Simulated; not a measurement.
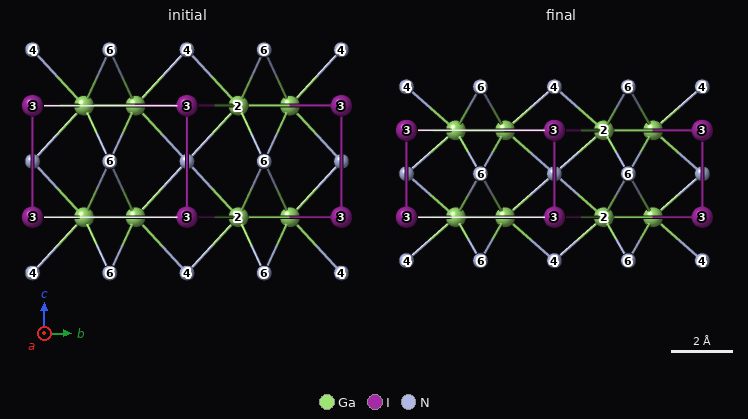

The structure of solid Ga2IN3 (a generated structure, set up in P6/mmm) (coarse preliminary run) before (left) and after (right) a relaxation, at one scale.

A ball-and-stick model of the cell of the calculation, repeated 1 × 2 × 1 with one cell outlined, seen along the a axis.

Level of theory: DFT PBE, scalar-relativistic, plane waves, PAW. Set-up: plane-wave cutoff 420 eV; k-point mesh 3 × 3 × 6; occupations gaussian; smearing width 0.1 eV; collinear spin; cell and atoms relaxed; force threshold 0.04 eV/Å; at most 70 steps.

> Describe what moved and what it gained.

The atoms keep their places relative to the cell (all moves are under 0.005 Å). The drawn cell changes as follows: a = b 5.893 → 5.643 Å (−4.2 %), c 3.688 → 2.871 Å (−22.1 %); the volume changes by −28.6 %. Some distances before and after: I–I 3.688 → 2.871 Å, Ga–N 2.509 → 2.171 Å, Ga–I 3.402 → 3.258 Å. The space group stays P6/mmm (No. 191). Over 7 accepted moves (9 points after the start) the energy falls by 570 meV per atom. All forces vanish by symmetry, so only the cell relaxes. The pressure goes from −13.01 to 0.07 GPa. At 2 points the geometry stayed and the basis and grid were re-selected for the new cell (energy shift of 3.0 meV per atom at most each time). The run may lie on a higher electronic state than the lowest, so the end point isn't shown to be the ground-state structure.

The PBE cell relaxation behind this (6 atoms in its input) needed 1.9 min (wall time) on one thread of Arm Neoverse V2, with a peak memory of 0.54 GiB. The command was `dft run input.yaml --threads 1 --pin off --max-ram 2048MiB --backend cpu --events-out ev --progress --plain --runs-dir out`. The host was shared, and the program was a development build.
